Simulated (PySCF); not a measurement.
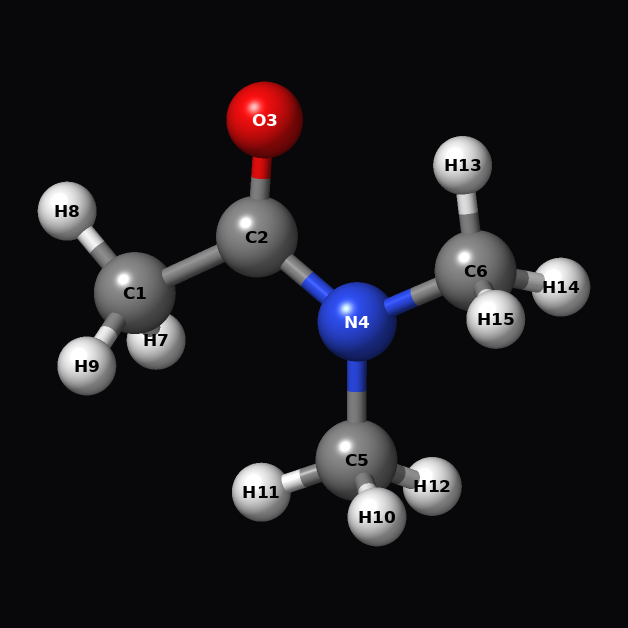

Every bond is drawn as one stick. The computed structure is the end point of a PBE0-D3(BJ)/def2-SVP optimisation. No frequency run is at hand to confirm it as a minimum. Computed with PBE0/pcSseg-1 (PySCF 2.14.0).

> Which bond has the highest Mayer bond order?

C2–O3, 1.90, at a length of 1.217 Å.

List the Mayer bond orders of C1–C2, C1–H7, C1–H8, C1–H9, C2–O3, C2–N4, N4–C5, N4–C6, C5–H10, C5–H11, C5–H12, C6–H13, C6–H14, C6–H15. Atoms whose distances differ by more than 0.02 Å in this geometry are listed apart.

```csv
bond,Mayer order,length (Å)
C1–C2,1.00,1.515
C1–H7,0.94,1.100
C1–H8,0.96,1.096
C1–H9,0.94,1.101
C2–O3,1.90,1.217
C2–N4,1.10,1.372
N4–C5,0.95,1.437
N4–C6,0.94,1.441
C5–H10,0.96,1.104
C5–H11,0.96,1.095
C5–H12,0.96,1.106
C6–H13,0.95,1.096
C6–H14,0.96,1.104
C6–H15,0.96,1.104
```

Time and hardware: the PBE0/pcSseg-1 NMR shielding run behind this (15 atoms in its input) took 16 s of wall time on one thread (processor not recorded).
